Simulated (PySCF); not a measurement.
**C5H11BO2Si: density, localisation and related maps**

```xyz
20

C     2.3368   -1.0655    0.5242
C     2.3750    0.3743    0.0174
Si    0.8878    1.4134    0.6049
C    -0.6962    0.5663    0.0613
C    -1.2806    0.7933   -1.1849
O    -2.3181    0.2402   -1.6353
B    -3.0732   -0.8289   -0.8221
O    -2.4198   -0.9804    0.5648
C    -1.3746   -0.3472    0.8684
H     2.3546   -1.0916    1.6114
H     1.4334   -1.5703    0.1870
H     3.1949   -1.6271    0.1590
H     2.4056    0.3639   -1.0744
H     3.3050    0.8411    0.3444
H     0.8739    1.5142    2.0691
H     0.9455    2.7486    0.0002
H    -0.8197    1.5255   -1.8529
H    -2.9593   -1.8681   -1.3914
H    -4.1860   -0.4457   -0.6620
H    -0.9900   -0.5452    1.8722
```

Geometry: GFN2-xTB.

These are results of PBE0/pcSseg-1, SCF density, gas phase, non-relativistic (PySCF 2.14.0), not measurements.

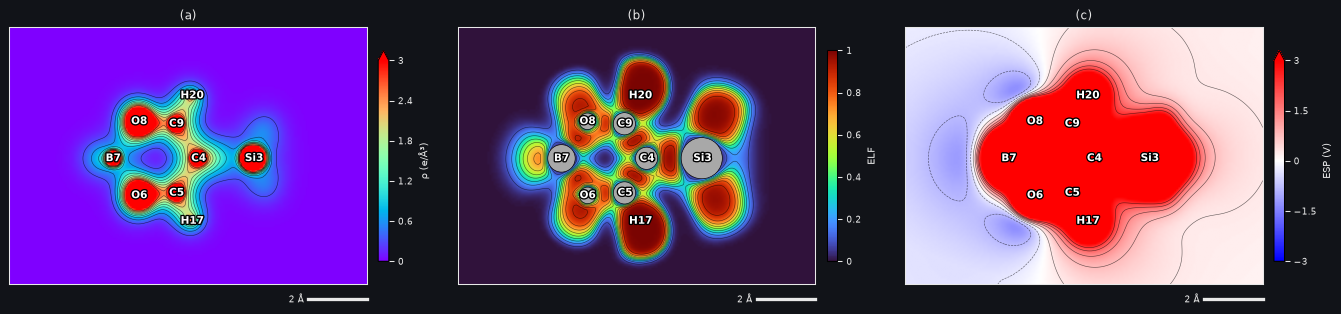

Figure 1. (a) electron density; (b) ELF; (c) molecular electrostatic potential on the plane of atoms Si3, C4 and C9. Grey discs cover the atomic cores in the ELF map.

Q: What does the map show?

A: The plane passes through Si, C, O, B and H nuclei. C–O (1.26 Å): the density is about 2.9 e/Å³ at the midpoint; the ELF peaks at about 0.85 between the atoms; a polar covalent bond. C–C (1.39 Å): ρ is about 2.1 e/Å³ halfway; the ELF peaks at about 0.95 between the atoms; localised, covalent bonding. B–O (1.54 Å): ρ at the midpoint is about 1.3 e/Å³; the ELF peaks at about 0.90 between the atoms: a shared but strongly polarised pair. C–Si (1.88 Å): the density is about 0.92 e/Å³ at the midpoint; the ELF peaks at about 0.95 between the atoms: a covalent bond. C–H (1.09 Å): ρ at the midpoint is about 2.1 e/Å³; the ELF climbs to about 1 towards the hydrogen, as it does in any bond to H: an ordinary covalent bond to hydrogen. The ELF also peaks beside O6 and O8, away from the bonds: lone-pair regions. In this plane, outside the dense part of the molecule, the potential is most negative (−1.3 V) near O8.

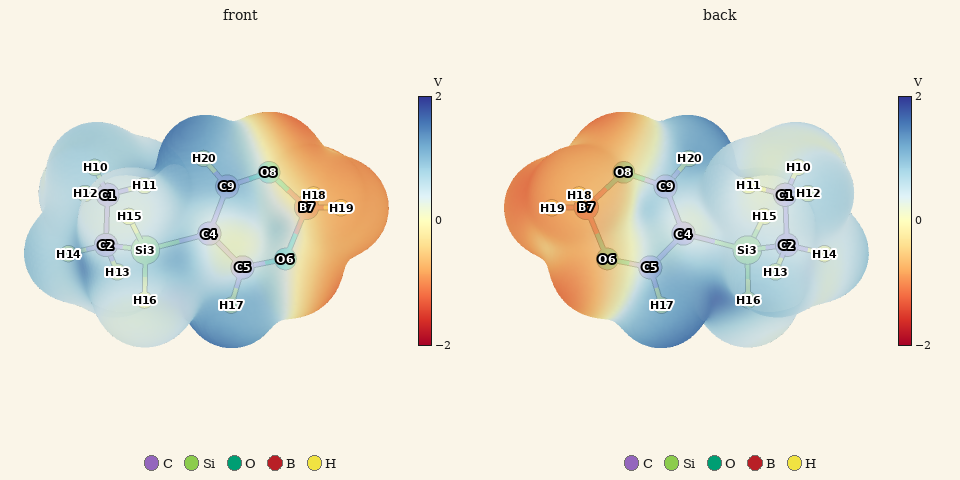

Figure 2. The electrostatic potential painted on the density surface at 0.002 e/bohr³, seen from the front and from behind; red is negative and blue positive.

Q: Describe the electrostatic potential map.

A: The most negative region (about −1.1 V, or −25 kcal/mol for a unit charge) lies over H18, the most positive (about +1.5 V, or +35 kcal/mol for a unit charge) over the C, H and Si atoms.

Q: How polar is the molecule by this calculation?

A: Its dipole moment is 4.41 D.

The PBE0/pcSseg-1 NMR shielding run behind this (20 atoms in its input) took 3.2 min on one thread of Intel Xeon at 2.5 GHz, with a peak memory of 1 GiB. The host was shared with other jobs, which can slow a run.
